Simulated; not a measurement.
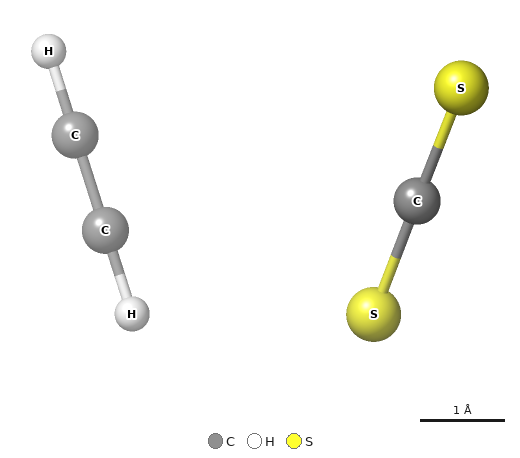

C3H2S2 (coarse preliminary run), before the relaxation. Style: ball-and-stick. Shown at a tilt.

All numbers below come from RKS PBE-D4/def2-SVP.

Input file:
```yaml
crystal:
  periodic: [false, false, false]
  atoms:
    - {symbol: C, position_ang: [0.416300, 0.373300, -2.039800]}
    - {symbol: C, position_ang: [-0.429400, -0.362300, -1.627900]}
    - {symbol: H, position_ang: [1.163100, 1.018500, -2.400600]}
    - {symbol: H, position_ang: [-1.173500, -1.007000, -1.263200]}
    - {symbol: S, position_ang: [0.960300, 1.040500, 3.075600]}
    - {symbol: C, position_ang: [0.008800, -0.006600, 2.440300]}
    - {symbol: S, position_ang: [-0.945600, -1.056400, 1.815700]}
basis:
  gaussian: {orbitals: def2-SVP}
hamiltonian: {xc: pbe, dispersion: d4}
relax: {f_tol: 0.03, max_steps: 250}
```

Launched with:
```bash
dft run in.yaml --threads 4 --pin off --events-out ev --progress --plain --max-ram 9574MiB
```

What does the optimiser find from here?

Answer. Over 14 accepted moves (15 points after the start) the energy falls by 3.20 kcal/mol. Largest force component: 1.1 eV/Å at the start, 0.028 eV/Å at the end. The line search rejected the trial step at point 12 of the run, counted from 0. The forces were under the threshold at step 8 (counted from 0), but the run went on from there. The atom that moves furthest after the best rigid fit is S5 (1.06 Å). By element the largest moves are S 1.06 Å, H 0.85 Å, C 0.50 Å. Among the contacts that change: C1–H3 1.051 → 1.082 Å, C1–C2 1.194 → 1.220 Å, C6–S7 1.550 → 1.569 Å. Cost: 11 s on 4 threads of Arm Neoverse V1 (shared host).

The structure at the end:

```xyz
7

C     0.4353    0.4227   -1.5465
C    -0.4531   -0.4131   -1.5280
H     1.2235    1.1636   -1.5670
H    -1.2414   -1.1540   -1.5047
S     1.1279    1.0965    2.0323
C     0.0120   -0.0063    2.0506
S    -1.1042   -1.1094    2.0633
```

After the run, drawn alike:

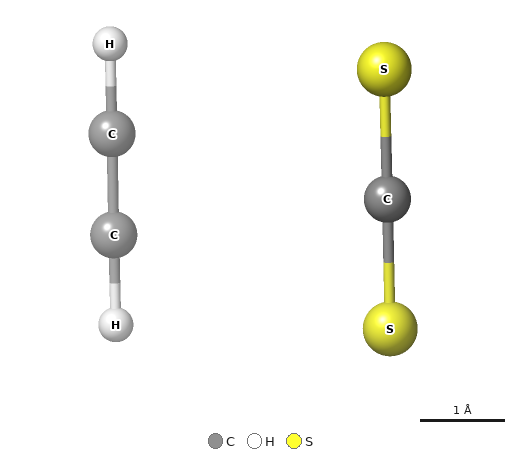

Limits of the set-up: the start holds two separate molecules, 3.1 Å apart at their closest, whose relative position is a soft coordinate.
